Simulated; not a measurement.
# One crystal, many levels of theory: WS2 (layered bulk) (P6_3/mmc), part 2 of 2

What gap does each level of theory give for WS2 (layered bulk) (P6_3/mmc), and in what time?

Density functionals, hybrids and G0W0, plane waves, PAW. Known limits of the many-body steps: finite bands, screening cutoff and k mesh; no spin-orbit coupling in G0W0.

So far. Step 4 (HSE06 on the 6×6×2 mesh): Over mesh and listed points the gap is 1.201 eV, from k = Γ to k = (0.167, 0.167, 0.000). The least direct gap found is 2.447 eV, at k = (0.333, 0.333, 0.000). HSE06 against PBEsol: 1.201 − 0.661 = +0.540 eV. The runs also differ in mesh (12×12×2 and 6×6×2), so how much of this comes from the functional alone is not known.

In doubt: masses and optical values from hybrid runs of this build are listed as unsure (step 6), which bears on the screening that GW takes from such a start.

## (6) G0W0@HSE06, 9×9×2 mesh, 191 empty bands, screening to 90 eV, PAW set soft_1 files

This step: G0W0 on HSE06, plane waves, PAW; PAW set soft_1.

Input file input.yaml:

```yaml
crystal:
  lattice:
    - [3.1149875803, 0.0, 0.0]
    - [-1.5574937902, 2.697658377, 0.0]
    - [0.0, 0.0, 11.7767699793]
  atoms:
    - { symbol: W, position: [0.3333333333, 0.6666666667, 0.25] }
    - { symbol: S, position: [0.6666666667, 0.3333333333, 0.3835053407] }
    - { symbol: S, position: [0.6666666667, 0.3333333333, 0.1164946593] }
    - { symbol: W, position: [0.6666666667, 0.3333333333, 0.75] }
    - { symbol: S, position: [0.3333333333, 0.6666666667, 0.8835053407] }
    - { symbol: S, position: [0.3333333333, 0.6666666667, 0.6164946593] }
kpoints:
  mp_grid: { grid: [9, 9, 2] }
hamiltonian:
  xc: hse06
  pseudopotentials: { kind: paw, paw: { folder: soft_1 } }
scf:
  occupations: { method: fixed }
gw:
  n_empty_bands: 191
  ecut_chi: 90
  qp_bands: [v2, c2]
  qp_kpoints: band_edges
  screening: { model: contour_deformation }
```

Run with:

```console
$ dft run input.yaml --threads 3 --pin off --max-ram 92160MiB --backend cuda --events-out ev --progress --plain --runs-dir out --devices 1 --max-vram 13GiB
```

Numbers of over 12 decimals in the logs are rounded to 6 here.

The program printed:

```text
GPUs: using 1 of 1 available (devices: 1).
[...]
GPU FFT provider: cuFFT
GPU libraries: cuBLAS 13.8.2, cuFFT 12.4.0, cuSOLVER 12.3.4
Crystal: 6 atoms, lattice volume = 98.962 Å³
Basis set: ecut = 420 eV, 1923 PW (Γ)
Bands: 32, of which v1, the nominal top of the filled ones, is band 26 counted from 1 (25 counted from 0)
Symmetry: 24 space group operations
[...]
k-points: 24 of 162
[...]
1    27     15.6482   -13.7025    -3.9303   -17.9103  0.7870    15.9266    15.9257  root
     1    28     15.6482   -13.7025    -3.9303   -17.9103  0.7870    15.9266    15.9257  root
[...]
23    25     11.8823   -18.6060     0.6531   -18.1570  0.7924    12.0861    12.0864  root
    23    26     11.8823   -18.6060     0.6531   -18.1570  0.7924    12.0861    12.0864  root
    23    27     14.5300   -15.7503    -3.5405   -19.6176  0.7913    14.8577    14.8568  root
    23    28     14.5300   -15.7503    -3.5405   -19.6176  0.7913    14.8577    14.8568  root
[key lines of the parts left out:]
Free energy (F): -24388.719526 eV
Fermi energy:    12.783071 eV
```

Wall time 95 s (1 × NVIDIA H100 80GB HBM3 (shared by 6 runs) with 3 threads of AMD EPYC 7R13 (Zen 3), shared host); peak memory 2.1 GiB.

Numbers from this step:

* bands summed: 217
* RPA ε∞ on this mesh (eigenvalues): 6.157, 11.40, 11.40
* plane waves in the screening matrix: 205
* G0W0 gap over the corrected points: 1.341 eV
* k of the valence top: 0, 0, 0
* k of the conduction bottom: 0.1111, 0.2222, 0
* starting gap on the mesh: 1.335 eV
* Z at the valence top: 0.7908
* Z at the conduction bottom: 0.7977
* least direct G0W0 gap over the corrected points: 2.542 eV

Over 14 of 24 irreducible mesh points the G0W0 gap is 1.341 eV, from k = Γ to k = (0.111, 0.222, 0.000). The HSE06 gap of this run on the mesh is 1.335 eV. The two states that bound the G0W0 gap lie that far apart at the start, so the correction of the gap is 1.341 − 1.335 = +0.006 eV. G0W0@HSE06 against G0W0@PBEsol with 438 bands: 1.341 − 1.197 = +0.144 eV. The runs also differ in empty bands (412 and 191) and screening cutoff (eV) (150.0 and 90), so how much of this comes from the start alone is not known.

## (7) The ladder

Each gap is the least one over the points named; times are wall times on shared hosts, not benchmarks. A G0W0 time includes the run's own self-consistent start. Runs with listed points see these and the mesh alone, so an edge that moves elsewhere is missed. Rows marked * are further runs, not shown as steps, whose inputs differ from the G0W0 step on the same start in the columns given; solver thresholds can differ too.

```
       level     mesh       files, cutoff  bands summed, screening                            points  gap (eV)  valence top      conduction bottom  least direct gap (eV)   time
      PBEsol  12×12×2  soft_1 PAW, 420 eV                        -                     mesh and path     0.661            Γ  (0.167, 0.167, 0.000)                  1.922  7.8 s
  PBEsol+SOC  12×12×2  soft_1 PAW, 420 eV                        -            mesh and listed points     0.624            Γ  (0.167, 0.167, 0.000)                  1.710   15 s
       HSE06    6×6×2  soft_1 PAW, 420 eV                        -            mesh and listed points     1.201            Γ  (0.167, 0.167, 0.000)                  2.447   16 s
G0W0@PBEsol*    9×9×2  soft_1 PAW, 420 eV               130, 60 eV  14 of 24 irreducible mesh points     1.095            Γ  (0.111, 0.222, 0.000)                  2.401   29 s
 G0W0@PBEsol    9×9×2  soft_1 PAW, 420 eV              438, 150 eV  14 of 24 irreducible mesh points     1.197            Γ  (0.111, 0.222, 0.000)                  2.383   99 s
  G0W0@HSE06    9×9×2  soft_1 PAW, 420 eV               217, 90 eV  14 of 24 irreducible mesh points     1.341            Γ  (0.111, 0.222, 0.000)                  2.542   95 s
```

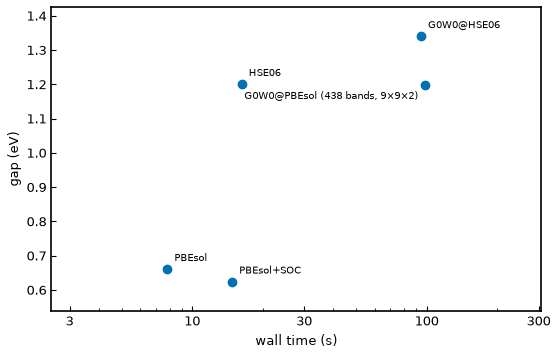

Gap against wall time for the runs shown as steps.

## (8) Summary of results

* PBEsol, over mesh and path: 0.661 eV
* PBEsol+SOC, over mesh and listed points: 0.624 eV
* HSE06, over mesh and listed points: 1.201 eV
* G0W0@PBEsol (438 bands, 9×9×2), over 14 of 24 irreducible mesh points: 1.197 eV
* G0W0@HSE06, over 14 of 24 irreducible mesh points: 1.341 eV
* known limits: finite bands, screening cutoff and k mesh; no spin-orbit coupling in G0W0

What this shows: The rows run from 0.624 eV (PBEsol+SOC) to 1.341 eV (G0W0@HSE06). They differ in mesh, bands and screening cutoff of G0W0 and the points over which the gap was sought as well as in level, so only pairs that share these are like for like. PBEsol+SOC against PBEsol: 0.624 − 0.661 = −0.037 eV, with the same mesh, set of files (read in its fully relativistic form for the spin-orbit run) and cutoff, and both edges at the same k points. The spin-orbit run sees mesh and listed points alone, so its gap is an upper bound: the coupling can move an edge off these points, and the change over the zone, its sign included where it is small, is not known. G0W0@PBEsol (438 bands, 9×9×2) moves the gap of its own start on the mesh by 1.197 − 0.787 = +0.410 eV, between the same two levels. Over mesh and path, PBEsol puts the conduction bottom at k = (0.167, 0.167, 0.000), where no G0W0 correction was computed. The G0W0 gap over the whole zone is therefore not known from this run; at its settings it can only be equal to or under the 1.197 eV found, and no correction is carried over from another point. For the start itself the gap is 0.661 eV over mesh and path and 0.787 eV on the mesh of the G0W0 run, in runs that differ in mesh (12×12×2 and 9×9×2). G0W0@HSE06 moves the gap of its own start on the mesh by 1.341 − 1.335 = +0.006 eV, between the same two levels. Over mesh and listed points, HSE06 puts the conduction bottom at k = (0.167, 0.167, 0.000), where no G0W0 correction was computed. The G0W0 gap over the whole zone is therefore not known from this run; at its settings it can only be equal to or under the 1.341 eV found, and no correction is carried over from another point. For the start itself the gap is 1.201 eV over mesh and listed points and 1.335 eV on the mesh of the G0W0 run, in runs that differ in mesh (6×6×2 and 9×9×2). What spin-orbit coupling does to the G0W0 levels was not computed, so no sum with the G0W0 gap is formed. For G0W0@PBEsol: from 130 bands and 60 eV to 438 bands and 150 eV the gap moves by 1.197 − 1.095 = +0.102 eV; bands and screening cutoff rise together, so their parts are not told apart. Two runs can't test a law of convergence, so the limit is not known. The other G0W0 rows are shown at one basis each (217 bands), so their distance from the limit is not known here. The G0W0 runs are scalar-relativistic. No pair of G0W0 runs that differ in the mesh alone is shown (9×9×2 is a supercell whose nearest images lie 24 Å apart), so the error from the mesh is not known here. G0W0 is shown with one set of atomic data (soft_1 PAW), so the error from the files is not known here.

[Paths, hosts, dates, memory and timing lines, banners, echoed tables and standing remarks are left out of the program output.]

[Logs are printed without paths, hosts, clocks, repeated set-up lines and the standing remarks that a program may print on its own settings, such as how far it seeks lower states.]

[Runs of the session that timed out or met a known fault of the program may be left out.]

[Cells called generated may have been cut or substituted from an entry of the Crystallography Open Database or the Materials Project.]

[Hosts, paths, dates, database ids (printed as entryN), source tags and the programs' standing remarks are cut or masked in the printed files.]

[Where an RPA ε∞ is given, it is that of the G0W0 mesh and is not shown converged in it. Names of k-points follow the symmetry that the program found, which can be lower than the space group named. Band edges on a path are those of the sampled points; other points can move an edge, and change direct to indirect where valleys lie close.]

[Hybrid gaps are those of their k-mesh and are not shown converged in it.]
